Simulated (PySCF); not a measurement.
# C2H6O2Si: core binding energies at several levels of theory, part 3 of 4

PySCF 2.14.0. Atoms count from 0. The steps go on from the part before.

## Step 8: Core holes by ΔSCF: SCAN, X2C

What the job is given:

```
{"job": {"kind": "xps", "basis": "pcX-1"}, "charge": 0, "multiplicity": 1}
O      1.009731    -1.371857     1.320693
C      1.735931    -0.494890     0.934152
O      1.368712     0.544198     0.210459
C     -0.009841     0.666612    -0.164400
Si    -1.290641    -0.666324     0.339905
H      2.823024    -0.447409     1.143113
H     -0.357234     1.635825     0.228852
H     -0.027737     0.753803    -1.262686
H     -1.077773    -1.997554    -0.290310
H     -2.521418    -0.081008    -0.301457
H     -1.569476    -0.740553     1.799564
```

Method: delta-SCF UKS SCAN, pcX-1 on the ionised atom, pcseg-1 elsewhere, spin-free X2C.

What it wrote:

```text
ground state, core basis on atom 0 (O), 114 functions
  cycle   1  E = -520.15443081  |g| = 8.42e-01
  cycle   2  E = -519.57470343  |g| = 1.90e+00
  cycle   3  E = -520.24638576  |g| = 4.07e-01
  cycle   4  E = -520.27697744  |g| = 1.33e-01
  cycle   5  E = -520.28020027  |g| = 2.27e-02
  cycle   6  E = -520.28029064  |g| = 1.09e-02
  cycle   7  E = -520.28032019  |g| = 3.31e-03
  cycle   8  E = -520.28032158  |g| = 9.45e-04
  cycle   9  E = -520.28032091  |g| = 1.61e-04
  E(ground) = -520.31959561 Eh
hole in O 1s of atom 0
  cycle   1  E = -499.67499627  |g| = 2.22e+00
  cycle   2  E = -498.87613080  |g| = 2.35e+00
  cycle   3  E = -500.17682119  |g| = 8.71e-01
  cycle   4  E = -500.32496379  |g| = 6.46e-01
  cycle   5  E = -500.48738946  |g| = 7.51e-02
  cycle   6  E = -500.48904662  |g| = 3.19e-02
  cycle   7  E = -500.48954140  |g| = 8.08e-03
  cycle   8  E = -500.48957425  |g| = 2.94e-03
  cycle   9  E = -500.48957812  |g| = 1.10e-03
  cycle  10  E = -500.48957881  |g| = 3.74e-04
  E(ion) = -500.53089035 Eh   <S^2> = 0.7642   hole on atom = 1.000   binding energy = 538.478 eV
ground state, core basis on atom 1 (C), 114 functions
  cycle   1  E = -520.27555952  |g| = 3.35e-02
  cycle   2  E = -520.27538982  |g| = 4.10e-02
  cycle   3  E = -520.27571603  |g| = 1.53e-02
  cycle   4  E = -520.27575427  |g| = 6.87e-03
  cycle   5  E = -520.27576306  |g| = 2.32e-03
  cycle   6  E = -520.27576357  |g| = 2.56e-04
  E(ground) = -520.31832166 Eh
hole in C 1s of atom 1
  cycle   1  E = -508.89080898  |g| = 1.50e+00
  cycle   2  E = -506.50243458  |g| = 2.36e+00
  cycle   3  E = -509.21021913  |g| = 6.03e-01
  cycle   4  E = -509.37122547  |g| = 3.76e-01
  cycle   5  E = -509.35850262  |g| = 4.06e-01
  cycle   6  E = -509.40627954  |g| = 2.32e-01
  cycle   7  E = -509.42774103  |g| = 1.46e-02
  cycle   8  E = -509.42784397  |g| = 7.10e-03
  cycle   9  E = -509.42787514  |g| = 2.72e-03
  cycle  10  E = -509.42788068  |g| = 9.90e-04
  cycle  11  E = -509.42788044  |g| = 5.86e-04
  cycle  12  E = -509.42788181  |g| = 2.27e-04
  E(ion) = -509.46875678 Eh   <S^2> = 0.7788   hole on atom = 1.000   binding energy = 295.232 eV
ground state, core basis on atom 2 (O), 114 functions
  cycle   1  E = -520.27871002  |g| = 4.50e-02
  cycle   2  E = -520.27808622  |g| = 6.85e-02
  cycle   3  E = -520.27897571  |g| = 2.33e-02
  cycle   4  E = -520.27906766  |g| = 8.31e-03
  cycle   5  E = -520.27908034  |g| = 3.45e-03
  cycle   6  E = -520.27908309  |g| = 2.37e-04
  E(ground) = -520.31905389 Eh
hole in O 1s of atom 2
  cycle   1  E = -499.61494829  |g| = 2.22e+00
  cycle   2  E = -497.79315406  |g| = 2.84e+00
  cycle   3  E = -499.93867342  |g| = 1.04e+00
  cycle   4  E = -500.18327359  |g| = 7.90e-01
  cycle   5  E = -500.41153579  |g| = 1.94e-01
  cycle   6  E = -500.42840288  |g| = 6.74e-02
  cycle   7  E = -500.43038594  |g| = 1.14e-02
  cycle   8  E = -500.43045079  |g| = 2.31e-03
  cycle   9  E = -500.43045573  |g| = 7.94e-04
  cycle  10  E = -500.43045646  |g| = 3.48e-04
  E(ion) = -500.47141236 Eh   <S^2> = 0.7633   hole on atom = 1.000   binding energy = 540.082 eV
ground state, core basis on atom 3 (C), 114 functions
  cycle   1  E = -520.27622257  |g| = 3.81e-02
  cycle   2  E = -520.27562239  |g| = 6.29e-02
  cycle   3  E = -520.27643827  |g| = 1.68e-02
  cycle   4  E = -520.27648638  |g| = 7.05e-03
  cycle   5  E = -520.27649474  |g| = 1.81e-03
  cycle   6  E = -520.27649355  |g| = 3.85e-04
  E(ground) = -520.31860228 Eh
hole in C 1s of atom 3
  cycle   1  E = -508.97427660  |g| = 1.50e+00
  cycle   2  E = -506.68961991  |g| = 2.50e+00
  cycle   3  E = -508.97462291  |g| = 1.15e+00
  cycle   4  E = -509.43348513  |g| = 5.27e-01
  cycle   5  E = -509.52594364  |g| = 1.69e-01
  cycle   6  E = -509.53638893  |g| = 5.77e-02
  cycle   7  E = -509.53779479  |g| = 1.98e-02
  cycle   8  E = -509.53793633  |g| = 7.16e-03
  cycle   9  E = -509.53796964  |g| = 2.15e-03
  cycle  10  E = -509.53797783  |g| = 8.87e-04
  cycle  11  E = -509.53797821  |g| = 2.15e-04
  E(ion) = -509.57864649 Eh   <S^2> = 0.7733   hole on atom = 1.000   binding energy = 292.249 eV
ground state, core basis on atom 4 (Si), 126 functions
  cycle   1  E = -520.37379925  |g| = 1.84e-01
  cycle   2  E = -520.37357351  |g| = 5.50e-02
  cycle   3  E = -520.37342118  |g| = 5.48e-02
  cycle   4  E = -520.37420417  |g| = 1.14e-02
  cycle   5  E = -520.37421449  |g| = 8.29e-03
  cycle   6  E = -520.37422759  |g| = 5.54e-04
  cycle   7  E = -520.37422789  |g| = 1.34e-04
  E(ground) = -520.37450237 Eh
hole in Si 1s of atom 4
  cycle   1  E = -451.45221826  |g| = 4.35e+00
  cycle   2  E = -451.69035309  |g| = 2.04e+00
  cycle   3  E = -452.24784723  |g| = 6.82e-01
  cycle   4  E = -452.43039935  |g| = 4.22e-01
  cycle   5  E = -452.48527217  |g| = 2.17e-01
  cycle   6  E = -452.50316224  |g| = 6.89e-02
  cycle   7  E = -452.50468761  |g| = 2.52e-02
  cycle   8  E = -452.50495122  |g| = 4.52e-03
  cycle   9  E = -452.50496144  |g| = 1.68e-03
  cycle  10  E = -452.50496299  |g| = 2.71e-04
  E(ion) = -452.51369594 Eh   <S^2> = 0.7523   hole on atom = 1.000   binding energy = 1846.587 eV
hole in Si 2p of atom 4
  cycle   1  E = -516.10852929  |g| = 1.23e+00
  cycle   2  E = -516.03862557  |g| = 1.03e+00
  cycle   3  E = -516.39078234  |g| = 2.63e-01
  cycle   4  E = -516.41671932  |g| = 1.61e-01
  cycle   5  E = -516.42410339  |g| = 7.72e-02
  cycle   6  E = -516.42623723  |g| = 3.11e-02
  cycle   7  E = -516.42662318  |g| = 5.35e-03
  cycle   8  E = -516.42663418  |g| = 1.81e-03
  cycle   9  E = -516.42663611  |g| = 2.95e-04
  E(ion) = -516.43856796 Eh   <S^2> = 0.7522   hole on atom = 1.002   binding energy = 107.102 eV
  2p3/2 = 106.882 eV   2p1/2 = 107.502 eV
```

It took 19 s on 1 thread of Arm Neoverse V2, shared host; peak memory 0.53 GiB.

Binding energies by hole, beside the orbital energy of the ground state; the difference holds orbital relaxation and, for a density functional, its self-interaction error:

```csv
hole,stands for,environment,ΔSCF (eV; 2p as the shell's mean),−ε (eV),⟨S²⟩
O1s on O0,O0,ester carbonyl oxygen,538.48,516.6,0.764
C1s on C1,C1,ester carbonyl carbon,295.23,277.4,0.779
O1s on O2,O2,ester alkoxy oxygen,540.08,518.3,0.763
C1s on C3,C3,sp3 CH2 bonded to O and Si,292.25,275.2,0.773
Si1s on Si4,Si4,"silicon bonded to C, 3 H",1846.59,1793.3,0.752
Si2p on Si4,Si4,"silicon bonded to C, 3 H",107.09,96.1,0.752
```

With the spin-orbit splitting: Si4 2p3/2 106.88, 2p1/2 107.50 eV. The table gives each 2p level as the mean over the whole 2p shell (two parts 2p3/2, one part 2p1/2), which differs a little from the single hole in the log.

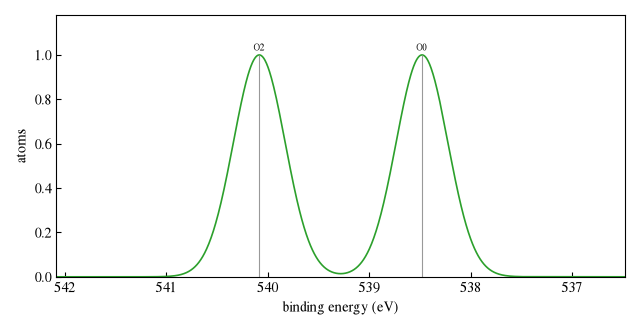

The O1s photoelectron lines, weighted by the number of atoms. Lines are broadened to a width of 0.60 eV (Gaussian).

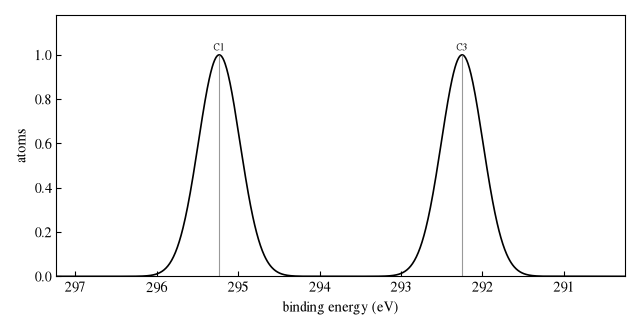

The C1s photoelectron lines, weighted by the number of atoms. Lines are broadened to a width of 0.60 eV (Gaussian).

## Step 9: X-ray photoelectron lines: SCAN, X2C

Same as in step 8 but for these lines:

```diff
@@ -1,2 +1,2 @@
-{"job": {"kind": "xps", "basis": "pcX-1"}, "charge": 0, "multiplicity": 1}
+{"job": {"kind": "xps", "basis": "def2-TZVP"}, "charge": 0, "multiplicity": 1}
 O      1.009731    -1.371857     1.320693
```

With the program's defaults for keys left out, this is: delta-SCF UKS SCAN, def2-TZVP on the ionised atom, pcseg-1 elsewhere, spin-free X2C.

What it wrote:

```text
ground state, core basis on atom 0 (O), 121 functions
  cycle   1  E = -520.18980678  |g| = 8.51e-01
  cycle   2  E = -519.55804197  |g| = 1.96e+00
  cycle   3  E = -520.28579334  |g| = 4.14e-01
  cycle   4  E = -520.31731568  |g| = 1.40e-01
  cycle   5  E = -520.32090112  |g| = 2.31e-02
  cycle   6  E = -520.32099690  |g| = 1.10e-02
  cycle   7  E = -520.32102728  |g| = 3.21e-03
  cycle   8  E = -520.32102815  |g| = 9.63e-04
  cycle   9  E = -520.32102800  |g| = 1.85e-04
  E(ground) = -520.36097503 Eh
hole in O 1s of atom 0
  cycle   1  E = -499.71023120  |g| = 2.14e+00
  cycle   2  E = -498.92688252  |g| = 2.16e+00
  cycle   3  E = -500.15515587  |g| = 9.23e-01
  cycle   4  E = -500.38357770  |g| = 5.73e-01
  cycle   5  E = -500.50758002  |g| = 8.93e-02
  cycle   6  E = -500.51013953  |g| = 3.06e-02
  cycle   7  E = -500.51060117  |g| = 8.45e-03
  cycle   8  E = -500.51063899  |g| = 2.96e-03
  cycle   9  E = -500.51064297  |g| = 1.21e-03
  cycle  10  E = -500.51064348  |g| = 4.34e-04
  E(ion) = -500.55222422 Eh   <S^2> = 0.7643   hole on atom = 1.000   binding energy = 539.024 eV
ground state, core basis on atom 1 (C), 121 functions
  cycle   1  E = -520.30074681  |g| = 6.47e-02
  cycle   2  E = -520.29659358  |g| = 1.59e-01
  cycle   3  E = -520.30146124  |g| = 1.48e-02
  cycle   4  E = -520.30150121  |g| = 4.81e-03
  cycle   5  E = -520.30150443  |g| = 8.48e-04
  cycle   6  E = -520.30150472  |g| = 2.34e-04
  E(ground) = -520.34433152 Eh
hole in C 1s of atom 1
  cycle   1  E = -508.91859534  |g| = 1.46e+00
  cycle   2  E = -506.55596328  |g| = 2.22e+00
  cycle   3  E = -509.19369221  |g| = 6.38e-01
  cycle   4  E = -509.39579807  |g| = 3.46e-01
  cycle   5  E = -509.39120962  |g| = 3.50e-01
  cycle   6  E = -509.41311776  |g| = 2.68e-01
  cycle   7  E = -509.44229238  |g| = 1.51e-02
  cycle   8  E = -509.44240435  |g| = 7.84e-03
  cycle   9  E = -509.44244160  |g| = 2.83e-03
  cycle  10  E = -509.44244827  |g| = 1.02e-03
  cycle  11  E = -509.44244954  |g| = 5.93e-04
  cycle  12  E = -509.44245035  |g| = 2.43e-04
  E(ion) = -509.48334015 Eh   <S^2> = 0.7769   hole on atom = 1.000   binding energy = 295.543 eV
ground state, core basis on atom 2 (O), 121 functions
  cycle   1  E = -520.32149856  |g| = 5.87e-02
  cycle   2  E = -520.31814126  |g| = 1.44e-01
  cycle   3  E = -520.32204645  |g| = 1.41e-02
  cycle   4  E = -520.32208585  |g| = 5.19e-03
  cycle   5  E = -520.32208844  |g| = 1.43e-03
  cycle   6  E = -520.32209038  |g| = 2.84e-04
  E(ground) = -520.36294936 Eh
hole in O 1s of atom 2
  cycle   1  E = -499.65203079  |g| = 2.14e+00
  cycle   2  E = -497.84273265  |g| = 2.67e+00
  cycle   3  E = -499.92556733  |g| = 1.07e+00
  cycle   4  E = -500.23557432  |g| = 7.43e-01
  cycle   5  E = -500.43311061  |g| = 2.00e-01
  cycle   6  E = -500.45111990  |g| = 7.00e-02
  cycle   7  E = -500.45320818  |g| = 1.00e-02
  cycle   8  E = -500.45326032  |g| = 2.63e-03
  cycle   9  E = -500.45326482  |g| = 7.98e-04
  cycle  10  E = -500.45326623  |g| = 3.43e-04
  E(ion) = -500.49468408 Eh   <S^2> = 0.7632   hole on atom = 1.000   binding energy = 540.643 eV
ground state, core basis on atom 3 (C), 121 functions
  cycle   1  E = -520.29693562  |g| = 7.40e-02
  cycle   2  E = -520.29277304  |g| = 1.64e-01
  cycle   3  E = -520.29778809  |g| = 2.54e-02
  cycle   4  E = -520.29791420  |g| = 3.39e-03
  cycle   5  E = -520.29791636  |g| = 8.24e-04
  cycle   6  E = -520.29791754  |g| = 2.71e-04
  E(ground) = -520.34013068 Eh
hole in C 1s of atom 3
  cycle   1  E = -508.99427865  |g| = 1.47e+00
  cycle   2  E = -506.73228040  |g| = 2.37e+00
  cycle   3  E = -508.93179954  |g| = 1.19e+00
  cycle   4  E = -509.44714946  |g| = 5.02e-01
  cycle   5  E = -509.53287842  |g| = 1.69e-01
  cycle   6  E = -509.54374128  |g| = 4.74e-02
  cycle   7  E = -509.54484622  |g| = 1.29e-02
  cycle   8  E = -509.54490569  |g| = 8.24e-03
  cycle   9  E = -509.54494362  |g| = 2.60e-03
  cycle  10  E = -509.54495212  |g| = 9.74e-04
  cycle  11  E = -509.54495239  |g| = 2.33e-04
  E(ion) = -509.58559496 Eh   <S^2> = 0.7723   hole on atom = 1.000   binding energy = 292.646 eV
ground state, core basis on atom 4 (Si), 123 functions
  cycle   1  E = -520.32128442  |g| = 4.41e-02
  cycle   2  E = -520.32125574  |g| = 3.50e-02
  cycle   3  E = -520.32142377  |g| = 1.34e-02
  cycle   4  E = -520.32145787  |g| = 1.84e-03
  cycle   5  E = -520.32145921  |g| = 7.85e-04
  cycle   6  E = -520.32145991  |g| = 4.32e-04
  E(ground) = -520.32268815 Eh
hole in Si 1s of atom 4
  cycle   1  E = -451.38079945  |g| = 2.95e+00
  cycle   2  E = -451.53247296  |g| = 1.65e+00
  cycle   3  E = -452.10132663  |g| = 5.89e-01
  cycle   4  E = -452.28292232  |g| = 2.80e-01
  cycle   5  E = -452.30063932  |g| = 1.77e-01
  cycle   6  E = -452.31228013  |g| = 5.99e-02
  cycle   7  E = -452.31365622  |g| = 9.59e-03
  cycle   8  E = -452.31369160  |g| = 3.53e-03
  cycle   9  E = -452.31369858  |g| = 6.66e-04
  cycle  10  E = -452.31369897  |g| = 2.69e-04
  E(ion) = -452.32298192 Eh   <S^2> = 0.7521   hole on atom = 1.000   binding energy = 1850.366 eV
hole in Si 2p of atom 4
  cycle   1  E = -516.05539937  |g| = 1.18e+00
  cycle   2  E = -515.95756225  |g| = 9.80e-01
  cycle   3  E = -516.32250848  |g| = 2.95e-01
  cycle   4  E = -516.36253581  |g| = 1.36e-01
  cycle   5  E = -516.36752638  |g| = 6.92e-02
  cycle   6  E = -516.36906008  |g| = 3.39e-02
  cycle   7  E = -516.36952076  |g| = 5.75e-03
  cycle   8  E = -516.36953474  |g| = 1.30e-03
  cycle   9  E = -516.36953549  |g| = 3.91e-04
  E(ion) = -516.38302552 Eh   <S^2> = 0.7521   hole on atom = 1.003   binding energy = 107.204 eV
  2p3/2 = 106.989 eV   2p1/2 = 107.600 eV
```

Run time: 21 s. Hardware: 1 thread of Arm Neoverse V2, shared host; peak memory 0.53 GiB.

The holes in one table. −ε is the ground-state orbital energy:

```csv
hole,stands for,environment,ΔSCF (eV; 2p as the shell's mean),−ε (eV),⟨S²⟩
O1s on O0,O0,ester carbonyl oxygen,539.02,516.8,0.764
C1s on C1,C1,ester carbonyl carbon,295.54,277.4,0.777
O1s on O2,O2,ester alkoxy oxygen,540.64,518.4,0.763
C1s on C3,C3,sp3 CH2 bonded to O and Si,292.65,275.2,0.772
Si1s on Si4,Si4,"silicon bonded to C, 3 H",1850.37,1794.2,0.752
Si2p on Si4,Si4,"silicon bonded to C, 3 H",107.19,96.1,0.752
```

With the spin-orbit splitting: Si4 2p3/2 106.99, 2p1/2 107.60 eV. The table gives each 2p level as the mean over the whole 2p shell (two parts 2p3/2, one part 2p1/2), which differs a little from the single hole in the log.

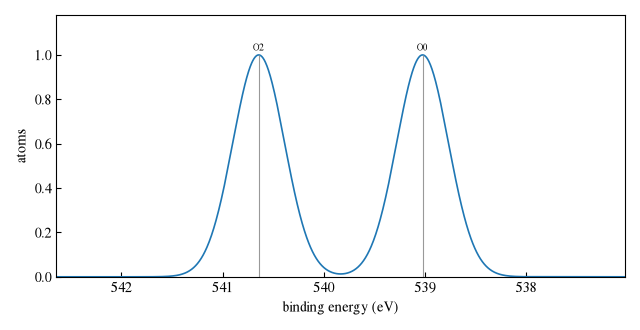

The O1s photoelectron lines, weighted by the number of atoms. Lines are broadened to a width of 0.60 eV (Gaussian).

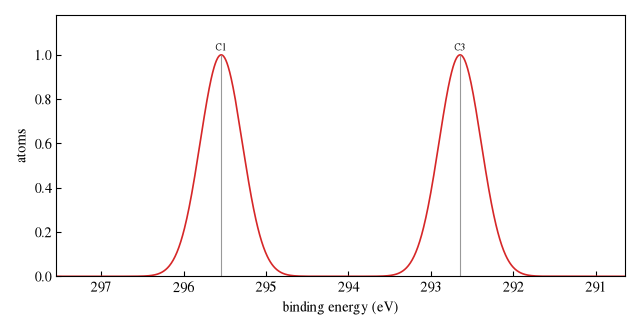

The C1s photoelectron lines, weighted by the number of atoms. Lines are broadened to a width of 0.60 eV (Gaussian).

(Part 3 of 4 ends here.)
